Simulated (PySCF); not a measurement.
**C₄H₅O₂, charge −1, SMILES `C/C=C\C(=O)[O-]`: what the electrons do**

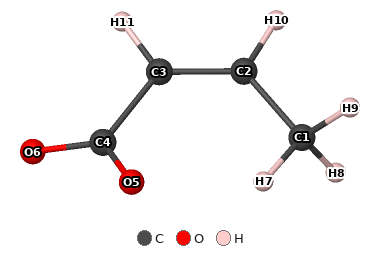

The molecule, with its atoms numbered as below. No frequency check shows the geometry to be a minimum.

Geometry (Å), atoms numbered from 1:

```
C1       2.0265   -0.5505   -0.2522
C2       1.3884    0.7606    0.0843
C3       0.0877    0.9384    0.2619
C4      -1.0390   -0.1025    0.0502
O5      -0.7973   -1.2922    0.3143
O6      -2.0936    0.3949   -0.3803
H7       1.2578   -1.3189   -0.2374
H8       2.4955   -0.5131   -1.2394
H9       2.8012   -0.7990    0.4773
H10      2.0827    1.6013    0.1778
H11     -0.2906    1.9321    0.4850
```

## 1. Bonding charge

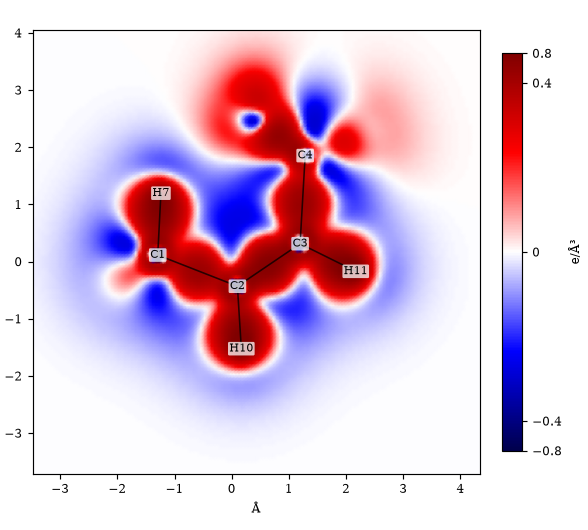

Deformation density (molecule less spherical, spin-averaged free atoms) in the plane of C1, C2, C3, C4, H7, H10 and H11; colour scale in e/Å³, logarithmic beyond ±0.1; red: gain, blue: loss.

Computed with PySCF, B3LYP/6-311+G**, geometry: GFN2-xTB.

Q: How much density has each bond in this plane gained at its critical point, relative to the free atoms?

A: C1–H7: +0.74 e/Å³ at the bond critical point (bond length 1.09 Å). C2–C3: +0.72 e/Å³ at the bond critical point (bond length 1.32 Å). C3–H11: +0.70 e/Å³ at the bond critical point (bond length 1.09 Å). C2–H10: +0.67 e/Å³ at the bond critical point (bond length 1.09 Å). C1–C2: +0.48 e/Å³ at the bond critical point (bond length 1.50 Å). C3–C4: +0.48 e/Å³ at the bond critical point (bond length 1.55 Å). In all, 3.0 electrons gather in the regions of gain relative to the promolecule of neutral atoms (this includes the anion's extra charge).

Q: Where do the Hirshfeld charges lie?

A: The highest Hirshfeld charge is on C4 (+0.09 e), the lowest on O6 (−0.45 e).

## 2. Electrostatic potential

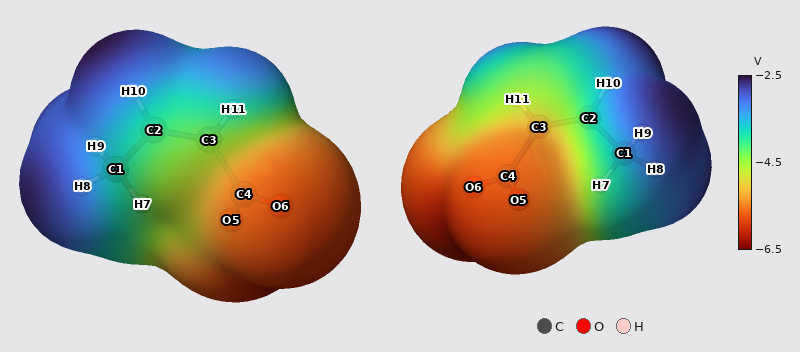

Electrostatic potential on the surface of electron density 0.001 a.u. (back view left, front view right).

Q: Where are the extremes of the potential on the surface?

A: Highest: −2.54 V, 1.4 Å from H10. Further maxima include −3.11 V, 1.4 Å from H11. Lowest: −6.43 V, near O5 (2.04 Å) and O6 (2.19 Å), over C4 (2.3 Å). The surface is sampled at points, so like sites can differ by a few per cent and only the strongest of them is named.

Q: What volume does the surface enclose?

A: About 124 Å³.

## 3. Removing or adding an electron

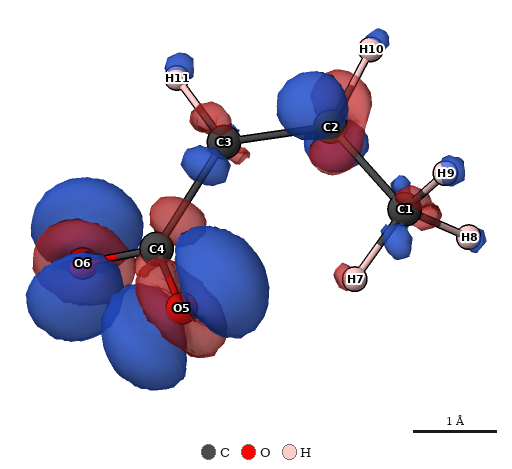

Fukui function f⁻ = ρ(N) − ρ(N−1) at fixed geometry, surfaces at ±0.04 e/Å³ (blue positive, red negative).

Level of theory: TPSSh/def2-SVPD (PySCF), at a geometry from GFN2-xTB.

Q: Which atoms respond most to the removal of an electron?

A: f⁻ (Hirshfeld-condensed) is largest on O5 (0.29) and O6 (0.27); the vertical detachment energy is 3.45 eV (the stability of the neutral species's solution wasn't checked). Condensed values hint at sites of electrophilic attack but needn't mark the atom that reacts. Shares this close don't rank the sites. Orbital relaxation makes it negative in places (0.26 e in all).

```
atom     f⁻  charge
  C1  +0.03   −0.12
  C2  +0.09   −0.07
  C3  +0.03   −0.08
  C4  +0.09   +0.10
  O5  +0.29   −0.42
  O6  +0.27   −0.46
  H7  +0.01   +0.02
  H8  +0.04   +0.01
  H9  +0.04   +0.01
 H10  +0.06    0.00
 H11  +0.05    0.00
```

## 4. Localised orbitals

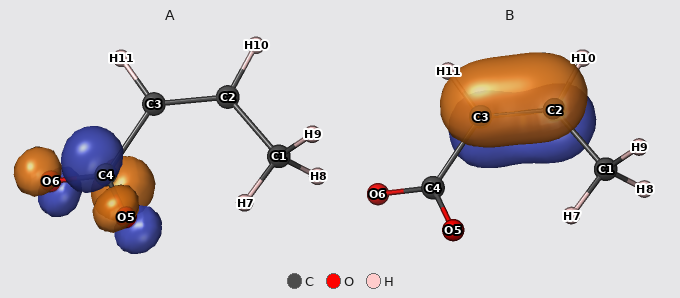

Intrinsic bond orbitals (IBO), occupied and valence-virtual; each surface holds about 70 % of the orbital's density. Energies are diagonal elements of the Fock matrix.

Computed with PySCF, M06-2X/def2-SVP, geometry: GFN2-xTB. The basis has no diffuse functions, which an anion needs.

Q: What does each orbital represent in a Lewis picture?

A: By panel:
- A: antibonding multicentre orbital mainly over C4, O6 and O5 (C4 56 %, O6 22 %, O5 21 %; 10.3 eV)
- B: π bond C2–C3 (C2 50 %, C3 47 %; −4.9 eV)

Run times: 3 timed runs behind this (inputs of 11 atoms) needed 27 s to 4.3 min of wall time each, on one thread of Arm Neoverse V2. The hosts were shared with other jobs, which can slow a run.
